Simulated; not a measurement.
**Run report: GaH4, molecular dynamics (part 1 of 3)**

- system: GaH4, multiplicity 2
- method: UKS B3LYP/def2-SVP

It belongs to a series of runs on one base structure; here: dynamics from the highest image of the converged band. Figures and captions count atoms from 1; the log counts them from 0 in places.

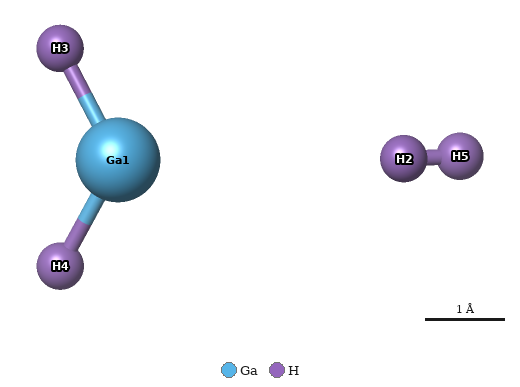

**Figure 1.** The input geometry (ball-and-stick view, seen on its broad side; atoms are numbered from 1 in the order of the input). Sticks mark near contacts. Bond lengths as drawn: Ga–H 1.60 to 1.61 Å and H–H 0.76 Å.

**Input file**
```yaml
crystal:
  periodic: [false, false, false]
  atoms:
    - { symbol: Ga, position_ang: [0.000722, 0.231787, -0.696943] }
    - { symbol: H, position_ang: [-0.001075, 0.126248, 2.930034] }
    - { symbol: H, position_ang: [1.388184, -0.114447, -1.42573] }
    - { symbol: H, position_ang: [-1.388414, -0.111227, -1.424015] }
    - { symbol: H, position_ang: [0.000584, -0.132359, 3.646654] }
magnetization:
  spin_polarized: true
  initial_magnetization: 1
basis:
  gaussian: { orbitals: def2-SVP }
hamiltonian:
  xc: b3lyp
md:
  timestep: 0.5
  n_steps: 200
  ensemble: nve
  temperature: 100.0
  initial_velocities: maxwell_boltzmann
  seed: 5748
```

Launched with:
```bash
dft run input.yaml --threads 1 --pin off --max-ram 2048MiB --backend cpu --events-out ev --progress --plain --runs-dir out
```

**Output**
```
Engine: dft, aarch64-unknown-linux-gnu
Functional definition: B3LYP
  parameter a0 = 0.2
  parameter ax = 0.72
  parameter ac = 0.81
  exchange = (1 - a0 - ax)*slater_x + ax*b88_x + a0*exact_x
  correlation = (1 - ac)*vwn_rpa_c + ac*lyp_c
557 factors; integrals over basis functions are off by at most 2.9e-4 eV
mean field evaluation 1: about -52434.5770 eV, gradient 1.5e1 eV
mean field evaluation 2: about -52434.8117 eV, gradient 1.6e1 eV
mean field evaluation 4: about -52435.4357 eV, gradient 2.6e-1 eV
mean field evaluation 8: about -52435.4360 eV, gradient 7.5e-3 eV
mean field -52435.43603488 eV, -1926.9667322669 hartree, gradient 4.0e-5 eV, S^2 0.751903; 0 other end points of the search recorded, 0 dependent functions left out
the calculation of the forces begins
reference -52435.43626607 eV, -1926.9667407630 hartree; 18, 17 occupied and 34, 35 virtual orbitals, 557 factors
md step     0: t =     0.00 fs  T =   100.0 K  F+E_penalty+E_count = -52435.43603488 eV  E_kin = 0.038778 eV  conserved = -52435.39725688 eV  (25 SCF iters)
these checks for a lower state are left out or cut short: starts, cluster_reference, orbital_swaps, neighbouring_geometries, increment
557 factors; integrals over basis functions are off by at most 2.7e-4 eV
mean field evaluation 16: about -52435.4343 eV, gradient 2.4e-1 eV
mean field -52435.43460456 eV, -1926.9666797034 hartree, gradient 1.9e-5 eV, S^2 0.751863; 0 other end points of the search recorded, 0 dependent functions left out
the calculation of the forces begins
reference -52435.43483561 eV, -1926.9666881943 hartree; 18, 17 occupied and 34, 35 virtual orbitals, 557 factors
md step     1: t =     0.50 fs  T =    96.5 K  F+E_penalty+E_count = -52435.43460456 eV  E_kin = 0.037404 eV  conserved = -52435.39720046 eV  (24 SCF iters)
[... from here on the SCF iterations and repeated set-up lines of each step are left out, up to the last step ...]
md step     2: t =     1.00 fs  T =    87.3 K  F+E_penalty+E_count = -52435.43088988 eV  E_kin = 0.033837 eV  conserved = -52435.39705337 eV  (24 SCF iters)
md step     3: t =     1.50 fs  T =    77.9 K  F+E_penalty+E_count = -52435.42712079 eV  E_kin = 0.030206 eV  conserved = -52435.39691475 eV  (23 SCF iters)
md step     4: t =     2.00 fs  T =    73.5 K  F+E_penalty+E_count = -52435.42538130 eV  E_kin = 0.028493 eV  conserved = -52435.39688786 eV  (23 SCF iters)
md step     5: t =     2.50 fs  T =    75.0 K  F+E_penalty+E_count = -52435.42608396 eV  E_kin = 0.029096 eV  conserved = -52435.39698759 eV  (23 SCF iters)
md step     6: t =     3.00 fs  T =    79.0 K  F+E_penalty+E_count = -52435.42775050 eV  E_kin = 0.030623 eV  conserved = -52435.39712708 eV  (23 SCF iters)
md step     7: t =     3.50 fs  T =    80.2 K  F+E_penalty+E_count = -52435.42828830 eV  E_kin = 0.031089 eV  conserved = -52435.39719935 eV  (23 SCF iters)
md step     8: t =     4.00 fs  T =    75.9 K  F+E_penalty+E_count = -52435.42659752 eV  E_kin = 0.029437 eV  conserved = -52435.39716041 eV  (23 SCF iters)
md step     9: t =     4.50 fs  T =    67.6 K  F+E_penalty+E_count = -52435.42326472 eV  E_kin = 0.026220 eV  conserved = -52435.39704487 eV  (23 SCF iters)
md step    10: t =     5.00 fs  T =    59.7 K  F+E_penalty+E_count = -52435.42007169 eV  E_kin = 0.023147 eV  conserved = -52435.39692508 eV  (20 SCF iters)
md step    11: t =     5.50 fs  T =    56.8 K  F+E_penalty+E_count = -52435.41888670 eV  E_kin = 0.022021 eV  conserved = -52435.39686576 eV  (20 SCF iters)
md step    12: t =     6.00 fs  T =    61.2 K  F+E_penalty+E_count = -52435.42064066 eV  E_kin = 0.023743 eV  conserved = -52435.39689765 eV  (21 SCF iters)
md step    13: t =     6.50 fs  T =    71.8 K  F+E_penalty+E_count = -52435.42483228 eV  E_kin = 0.027824 eV  conserved = -52435.39700862 eV  (23 SCF iters)
md step    14: t =     7.00 fs  T =    84.0 K  F+E_penalty+E_count = -52435.42972331 eV  E_kin = 0.032577 eV  conserved = -52435.39714659 eV  (24 SCF iters)
md step    15: t =     7.50 fs  T =    92.7 K  F+E_penalty+E_count = -52435.43316921 eV  E_kin = 0.035932 eV  conserved = -52435.39723680 eV  (24 SCF iters)
md step    16: t =     8.00 fs  T =    94.3 K  F+E_penalty+E_count = -52435.43378671 eV  E_kin = 0.036568 eV  conserved = -52435.39721904 eV  (24 SCF iters)
md step    17: t =     8.50 fs  T =    89.6 K  F+E_penalty+E_count = -52435.43185517 eV  E_kin = 0.034759 eV  conserved = -52435.39709581 eV  (24 SCF iters)
md step    18: t =     9.00 fs  T =    83.3 K  F+E_penalty+E_count = -52435.42923592 eV  E_kin = 0.032284 eV  conserved = -52435.39695175 eV  (24 SCF iters)
md step    19: t =     9.50 fs  T =    80.4 K  F+E_penalty+E_count = -52435.42808449 eV  E_kin = 0.031186 eV  conserved = -52435.39689858 eV  (24 SCF iters)
md step    20: t =    10.00 fs  T =    83.1 K  F+E_penalty+E_count = -52435.42919248 eV  E_kin = 0.032213 eV  conserved = -52435.39697963 eV  (24 SCF iters)
md step    21: t =    10.50 fs  T =    88.3 K  F+E_penalty+E_count = -52435.43136203 eV  E_kin = 0.034236 eV  conserved = -52435.39712559 eV  (26 SCF iters)
md step    22: t =    11.00 fs  T =    90.7 K  F+E_penalty+E_count = -52435.43240167 eV  E_kin = 0.035177 eV  conserved = -52435.39722439 eV  (24 SCF iters)
md step    23: t =    11.50 fs  T =    86.6 K  F+E_penalty+E_count = -52435.43081011 eV  E_kin = 0.033598 eV  conserved = -52435.39721166 eV  (24 SCF iters)
md step    24: t =    12.00 fs  T =    76.5 K  F+E_penalty+E_count = -52435.42678033 eV  E_kin = 0.029677 eV  conserved = -52435.39710338 eV  (25 SCF iters)
md step    25: t =    12.50 fs  T =    64.5 K  F+E_penalty+E_count = -52435.42197660 eV  E_kin = 0.025008 eV  conserved = -52435.39696877 eV  (23 SCF iters)
md step    26: t =    13.00 fs  T =    55.7 K  F+E_penalty+E_count = -52435.41849320 eV  E_kin = 0.021614 eV  conserved = -52435.39687927 eV  (20 SCF iters)
md step    27: t =    13.50 fs  T =    53.8 K  F+E_penalty+E_count = -52435.41773629 eV  E_kin = 0.020860 eV  conserved = -52435.39687636 eV  (21 SCF iters)
md step    28: t =    14.00 fs  T =    58.8 K  F+E_penalty+E_count = -52435.41975359 eV  E_kin = 0.022794 eV  conserved = -52435.39696004 eV  (20 SCF iters)
md step    29: t =    14.50 fs  T =    67.4 K  F+E_penalty+E_count = -52435.42323715 eV  E_kin = 0.026149 eV  conserved = -52435.39708803 eV  (23 SCF iters)
md step    30: t =    15.00 fs  T =    74.8 K  F+E_penalty+E_count = -52435.42620065 eV  E_kin = 0.029012 eV  conserved = -52435.39718909 eV  (23 SCF iters)
md step    31: t =    15.50 fs  T =    77.1 K  F+E_penalty+E_count = -52435.42709710 eV  E_kin = 0.029901 eV  conserved = -52435.39719584 eV  (23 SCF iters)
md step    32: t =    16.00 fs  T =    74.1 K  F+E_penalty+E_count = -52435.42584044 eV  E_kin = 0.028748 eV  conserved = -52435.39709269 eV  (23 SCF iters)
md step    33: t =    16.50 fs  T =    69.8 K  F+E_penalty+E_count = -52435.42399766 eV  E_kin = 0.027050 eV  conserved = -52435.39694809 eV  (23 SCF iters)
md step    34: t =    17.00 fs  T =    69.3 K  F+E_penalty+E_count = -52435.42373866 eV  E_kin = 0.026863 eV  conserved = -52435.39687573 eV  (24 SCF iters)
md step    35: t =    17.50 fs  T =    75.3 K  F+E_penalty+E_count = -52435.42613732 eV  E_kin = 0.029197 eV  conserved = -52435.39694062 eV  (24 SCF iters)
md step    36: t =    18.00 fs  T =    85.4 K  F+E_penalty+E_count = -52435.43021666 eV  E_kin = 0.033121 eV  conserved = -52435.39709542 eV  (23 SCF iters)
md step    37: t =    18.50 fs  T =    93.9 K  F+E_penalty+E_count = -52435.43363378 eV  E_kin = 0.036407 eV  conserved = -52435.39722695 eV  (24 SCF iters)
md step    38: t =    19.00 fs  T =    95.7 K  F+E_penalty+E_count = -52435.43437454 eV  E_kin = 0.037123 eV  conserved = -52435.39725183 eV  (24 SCF iters)
md step    39: t =    19.50 fs  T =    89.9 K  F+E_penalty+E_count = -52435.43203794 eV  E_kin = 0.034870 eV  conserved = -52435.39716797 eV  (24 SCF iters)
md step    40: t =    20.00 fs  T =    79.6 K  F+E_penalty+E_count = -52435.42790135 eV  E_kin = 0.030865 eV  conserved = -52435.39703610 eV  (23 SCF iters)
md step    41: t =    20.50 fs  T =    69.8 K  F+E_penalty+E_count = -52435.42400990 eV  E_kin = 0.027079 eV  conserved = -52435.39693041 eV  (23 SCF iters)
md step    42: t =    21.00 fs  T =    64.8 K  F+E_penalty+E_count = -52435.42201821 eV  E_kin = 0.025117 eV  conserved = -52435.39690155 eV  (24 SCF iters)
md step    43: t =    21.50 fs  T =    65.6 K  F+E_penalty+E_count = -52435.42238213 eV  E_kin = 0.025422 eV  conserved = -52435.39695985 eV  (24 SCF iters)
md step    44: t =    22.00 fs  T =    69.9 K  F+E_penalty+E_count = -52435.42419268 eV  E_kin = 0.027120 eV  conserved = -52435.39707276 eV  (26 SCF iters)
md step    45: t =    22.50 fs  T =    73.6 K  F+E_penalty+E_count = -52435.42569981 eV  E_kin = 0.028525 eV  conserved = -52435.39717447 eV  (23 SCF iters)
md step    46: t =    23.00 fs  T =    72.6 K  F+E_penalty+E_count = -52435.42535139 eV  E_kin = 0.028157 eV  conserved = -52435.39719391 eV  (23 SCF iters)
md step    47: t =    23.50 fs  T =    66.5 K  F+E_penalty+E_count = -52435.42287904 eV  E_kin = 0.025778 eV  conserved = -52435.39710150 eV  (23 SCF iters)
md step    48: t =    24.00 fs  T =    58.7 K  F+E_penalty+E_count = -52435.41970838 eV  E_kin = 0.022760 eV  conserved = -52435.39694882 eV  (23 SCF iters)
md step    49: t =    24.50 fs  T =    54.9 K  F+E_penalty+E_count = -52435.41814787 eV  E_kin = 0.021300 eV  conserved = -52435.39684794 eV  (20 SCF iters)
md step    50: t =    25.00 fs  T =    58.9 K  F+E_penalty+E_count = -52435.41970554 eV  E_kin = 0.022822 eV  conserved = -52435.39688314 eV  (21 SCF iters)
md step    51: t =    25.50 fs  T =    69.2 K  F+E_penalty+E_count = -52435.42384838 eV  E_kin = 0.026817 eV  conserved = -52435.39703137 eV  (23 SCF iters)
md step    52: t =    26.00 fs  T =    80.3 K  F+E_penalty+E_count = -52435.42834006 eV  E_kin = 0.031156 eV  conserved = -52435.39718360 eV  (23 SCF iters)
md step    53: t =    26.50 fs  T =    86.7 K  F+E_penalty+E_count = -52435.43085549 eV  E_kin = 0.033614 eV  conserved = -52435.39724156 eV  (24 SCF iters)
md step    54: t =    27.00 fs  T =    85.9 K  F+E_penalty+E_count = -52435.43047747 eV  E_kin = 0.033293 eV  conserved = -52435.39718492 eV  (24 SCF iters)
md step    55: t =    27.50 fs  T =    79.9 K  F+E_penalty+E_count = -52435.42804415 eV  E_kin = 0.030979 eV  conserved = -52435.39706507 eV  (24 SCF iters)
md step    56: t =    28.00 fs  T =    73.3 K  F+E_penalty+E_count = -52435.42539439 eV  E_kin = 0.028437 eV  conserved = -52435.39695699 eV  (24 SCF iters)
md step    57: t =    28.50 fs  T =    70.4 K  F+E_penalty+E_count = -52435.42420636 eV  E_kin = 0.027288 eV  conserved = -52435.39691793 eV  (24 SCF iters)
md step    58: t =    29.00 fs  T =    72.5 K  F+E_penalty+E_count = -52435.42508858 eV  E_kin = 0.028121 eV  conserved = -52435.39696741 eV  (24 SCF iters)
md step    59: t =    29.50 fs  T =    77.9 K  F+E_penalty+E_count = -52435.42727678 eV  E_kin = 0.030198 eV  conserved = -52435.39707872 eV  (24 SCF iters)
md step    60: t =    30.00 fs  T =    82.1 K  F+E_penalty+E_count = -52435.42904190 eV  E_kin = 0.031851 eV  conserved = -52435.39719103 eV  (24 SCF iters)
md step    61: t =    30.50 fs  T =    81.1 K  F+E_penalty+E_count = -52435.42866547 eV  E_kin = 0.031435 eV  conserved = -52435.39723096 eV  (24 SCF iters)
md step    62: t =    31.00 fs  T =    73.3 K  F+E_penalty+E_count = -52435.42558067 eV  E_kin = 0.028426 eV  conserved = -52435.39715426 eV  (24 SCF iters)
md step    63: t =    31.50 fs  T =    61.9 K  F+E_penalty+E_count = -52435.42098933 eV  E_kin = 0.023992 eV  conserved = -52435.39699688 eV  (24 SCF iters)
md step    64: t =    32.00 fs  T =    52.7 K  F+E_penalty+E_count = -52435.41729183 eV  E_kin = 0.020427 eV  conserved = -52435.39686510 eV  (20 SCF iters)
md step    65: t =    32.50 fs  T =    50.6 K  F+E_penalty+E_count = -52435.41647531 eV  E_kin = 0.019616 eV  conserved = -52435.39685899 eV  (21 SCF iters)
md step    66: t =    33.00 fs  T =    55.8 K  F+E_penalty+E_count = -52435.41863656 eV  E_kin = 0.021656 eV  conserved = -52435.39698035 eV  (20 SCF iters)
md step    67: t =    33.50 fs  T =    64.0 K  F+E_penalty+E_count = -52435.42195436 eV  E_kin = 0.024823 eV  conserved = -52435.39713161 eV  (26 SCF iters)
md step    68: t =    34.00 fs  T =    69.4 K  F+E_penalty+E_count = -52435.42413070 eV  E_kin = 0.026925 eV  conserved = -52435.39720554 eV  (23 SCF iters)
md step    69: t =    34.50 fs  T =    69.2 K  F+E_penalty+E_count = -52435.42401012 eV  E_kin = 0.026845 eV  conserved = -52435.39716535 eV  (23 SCF iters)
md step    70: t =    35.00 fs  T =    64.8 K  F+E_penalty+E_count = -52435.42217106 eV  E_kin = 0.025118 eV  conserved = -52435.39705295 eV  (23 SCF iters)
md step    71: t =    35.50 fs  T =    60.3 K  F+E_penalty+E_count = -52435.42032955 eV  E_kin = 0.023387 eV  conserved = -52435.39694264 eV  (23 SCF iters)
md step    72: t =    36.00 fs  T =    60.1 K  F+E_penalty+E_count = -52435.42019472 eV  E_kin = 0.023298 eV  conserved = -52435.39689701 eV  (24 SCF iters)
md step    73: t =    36.50 fs  T =    65.9 K  F+E_penalty+E_count = -52435.42247787 eV  E_kin = 0.025536 eV  conserved = -52435.39694191 eV  (24 SCF iters)
md step    74: t =    37.00 fs  T =    75.9 K  F+E_penalty+E_count = -52435.42647650 eV  E_kin = 0.029417 eV  conserved = -52435.39705904 eV  (23 SCF iters)
md step    75: t =    37.50 fs  T =    85.6 K  F+E_penalty+E_count = -52435.43036738 eV  E_kin = 0.033178 eV  conserved = -52435.39718894 eV  (24 SCF iters)
md step    76: t =    38.00 fs  T =    89.9 K  F+E_penalty+E_count = -52435.43213226 eV  E_kin = 0.034874 eV  conserved = -52435.39725848 eV  (24 SCF iters)
md step    77: t =    38.50 fs  T =    86.4 K  F+E_penalty+E_count = -52435.43073520 eV  E_kin = 0.033523 eV  conserved = -52435.39721184 eV  (24 SCF iters)
md step    78: t =    39.00 fs  T =    77.0 K  F+E_penalty+E_count = -52435.42692504 eV  E_kin = 0.029858 eV  conserved = -52435.39706656 eV  (24 SCF iters)
md step    79: t =    39.50 fs  T =    67.1 K  F+E_penalty+E_count = -52435.42292715 eV  E_kin = 0.026008 eV  conserved = -52435.39691958 eV  (23 SCF iters)
md step    80: t =    40.00 fs  T =    62.1 K  F+E_penalty+E_count = -52435.42096458 eV  E_kin = 0.024084 eV  conserved = -52435.39688084 eV  (23 SCF iters)
md step    81: t =    40.50 fs  T =    63.6 K  F+E_penalty+E_count = -52435.42162811 eV  E_kin = 0.024653 eV  conserved = -52435.39697528 eV  (23 SCF iters)
md step    82: t =    41.00 fs  T =    68.1 K  F+E_penalty+E_count = -52435.42350912 eV  E_kin = 0.026389 eV  conserved = -52435.39711964 eV  (23 SCF iters)
md step    83: t =    41.50 fs  T =    70.2 K  F+E_penalty+E_count = -52435.42442429 eV  E_kin = 0.027222 eV  conserved = -52435.39720179 eV  (23 SCF iters)
md step    84: t =    42.00 fs  T =    66.9 K  F+E_penalty+E_count = -52435.42310095 eV  E_kin = 0.025931 eV  conserved = -52435.39717028 eV  (23 SCF iters)
md step    85: t =    42.50 fs  T =    59.1 K  F+E_penalty+E_count = -52435.41998743 eV  E_kin = 0.022931 eV  conserved = -52435.39705606 eV  (23 SCF iters)
md step    86: t =    43.00 fs  T =    51.3 K  F+E_penalty+E_count = -52435.41682349 eV  E_kin = 0.019891 eV  conserved = -52435.39693253 eV  (20 SCF iters)
md step    87: t =    43.50 fs  T =    48.1 K  F+E_penalty+E_count = -52435.41552081 eV  E_kin = 0.018653 eV  conserved = -52435.39686771 eV  (20 SCF iters)
md step    88: t =    44.00 fs  T =    52.1 K  F+E_penalty+E_count = -52435.41709041 eV  E_kin = 0.020195 eV  conserved = -52435.39689535 eV  (21 SCF iters)
md step    89: t =    44.50 fs  T =    62.1 K  F+E_penalty+E_count = -52435.42109947 eV  E_kin = 0.024094 eV  conserved = -52435.39700499 eV  (23 SCF iters)
```

The B3LYP/def2-SVP dynamics run behind this (5 atoms in its input) took 5.4 min of wall time on one thread of Arm Neoverse V1, with a peak memory of 0.11 GiB. The host was shared with other jobs. The program was a development build.
